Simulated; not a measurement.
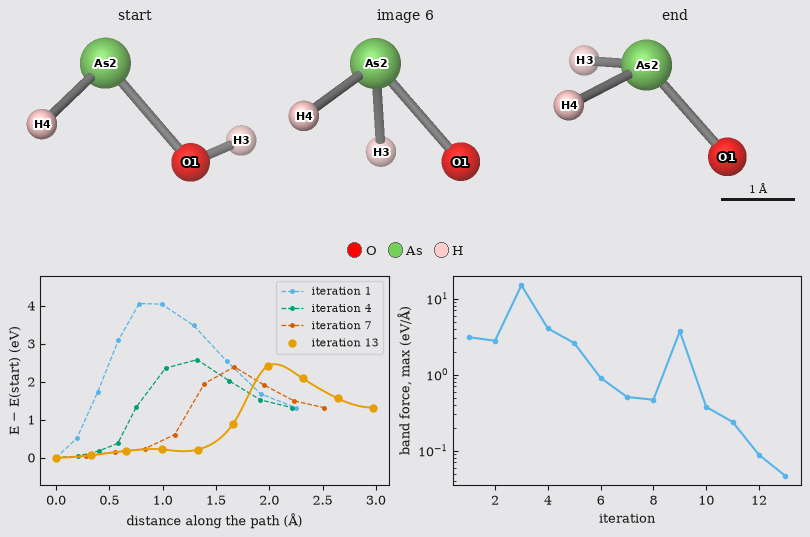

NEB run on AsH$_{2}$O (multiplicity 2). Images are numbered from 0 (start) to 9 (end). The plot follows the band through its iterations. The picture is a ball-and-stick view, seen at a tilt.

The calculation used UKS B3LYP/def2-SVP. Settings: 8 movable images; no climbing image; force threshold 0.05 eV/Å; iteration limit 60; starting path through a guess of the saddle point.

How did the profile develop, and is the result final?

Answer. The run is converged, with reservations. The band converged in 13 iterations. The largest component of the band force went from 3.1 to 0.046 eV/Å. No image climbed, so unless symmetry puts the highest image on the saddle point, the true maximum along this path can be higher. The first iteration put the highest image at 4.06 eV. The energy climbs by 2.41 eV to image 6 and then falls by 1.09 eV, so the end point sits at +1.32 eV.

Time and hardware: the B3LYP/def2-SVP path search behind this (4 atoms in its input) took 2.7 min on one thread of Intel Xeon Platinum 8488C (Sapphire Rapids). The host was shared with other jobs. The program was a development build.
